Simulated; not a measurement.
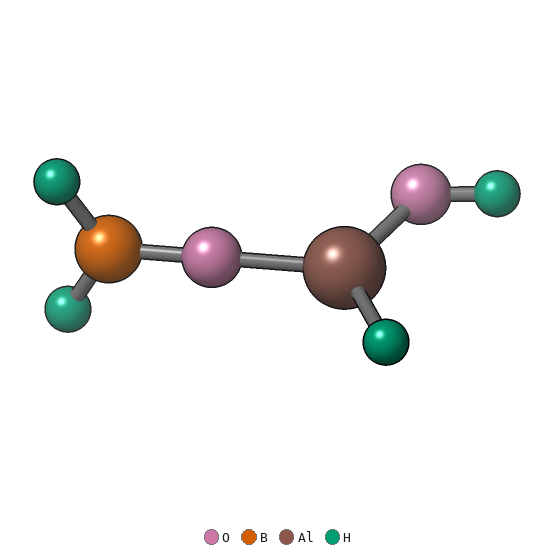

Computed geometry: PBE-D4/def2-SVP optimisation. No frequency run is at hand to confirm it as a minimum. Properties computed with RKS PBE-D4/def2-SVP.

Give the dipole moment at this level.

2.80 D.

Give the dispersion correction at this level.

−11.0 kJ/mol.

Time and hardware: the run behind this (8 atoms in its input) took 53 s of wall time on 2 threads of Intel Xeon Platinum 8488C. The host was shared, and the program was a development build.
